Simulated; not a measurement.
```yaml
crystal:
  lattice:
    - [3.27601, 0.00000, 0.00000]
    - [0.00000, 4.71149, 0.00000]
    - [0.00000, 0.00000, 9.99589]
  atoms:
    - { symbol: Hf, position: [0.50000, 0.00000, 0.34420] }
    - { symbol: Hf, position: [0.00000, 0.50000, 0.84420] }
    - { symbol: Hf, position: [0.00000, 0.50000, 0.15580] }
    - { symbol: Hf, position: [0.50000, 0.00000, 0.65580] }
    - { symbol: Hf, position: [0.50000, 0.00000, 0.00000] }
    - { symbol: Hf, position: [0.00000, 0.50000, 0.50000] }
    - { symbol: H, position: [0.00000, 0.74556, 0.33236] }
    - { symbol: H, position: [0.50000, 0.24556, 0.83236] }
    - { symbol: H, position: [0.00000, 0.25444, 0.66764] }
    - { symbol: H, position: [0.50000, 0.75444, 0.16764] }
    - { symbol: H, position: [0.00000, 0.25444, 0.33236] }
    - { symbol: H, position: [0.50000, 0.75444, 0.83236] }
    - { symbol: H, position: [0.50000, 0.24556, 0.16764] }
    - { symbol: H, position: [0.00000, 0.74556, 0.66764] }
```

Space group Immm; a generated structure, not necessarily the stable one; computed pressure about −2 GPa in this cell.

Level of theory: DFT r2SCAN, scalar-relativistic, plane waves, PAW.

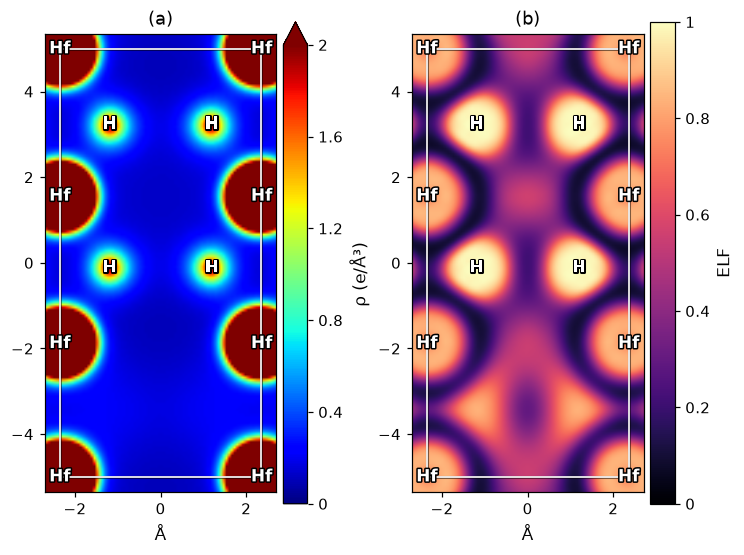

Hf$_{3}$H$_{4}$. (a) valence electron density; (b) ELF on the (100) plane of the conventional cell.

The density is the valence pseudo-density of a PAW calculation; it isn't the true density close to the nuclei.

Question: Read the bonding off the picture.

Answer:
- The plane passes through Hf and H nuclei.
- Hf–H (2.04 Å): ρ is about 0.62 e/Å³ halfway; the ELF climbs to about 1 towards the hydrogen.
- Hf–Hf (3.11 Å): ρ is about 0.21 e/Å³ halfway; the ELF is about 0.30 at the midpoint: no shared electron pair shows on this line.
- Hf–H (2.11 Å): ρ is about 0.54 e/Å³ halfway; the ELF climbs to about 1 towards the hydrogen.
- Between the atoms the lowest density in this plane is 0.1 e/Å³.
- The ELF has a maximum of about 0.85 in the space between the atoms, 1.9 Å from four Hf atoms, on no atom or two-centre bond.
- The features right at Hf lie inside the PAW spheres, where the map follows smoothed inner orbitals and isn't to be read closely.

Run time: the r2SCAN single point behind this (7 atoms in its input) needed 6.9 min of wall time on one thread of Arm Neoverse V1, with a peak memory of 2.1 GiB. Launch command: `dft run input.yaml --threads 1 --pin off --max-ram 2560MiB --backend cpu --events-out ev --progress --plain --runs-dir out`. The host was shared, so the time is rough. The program was a development build.
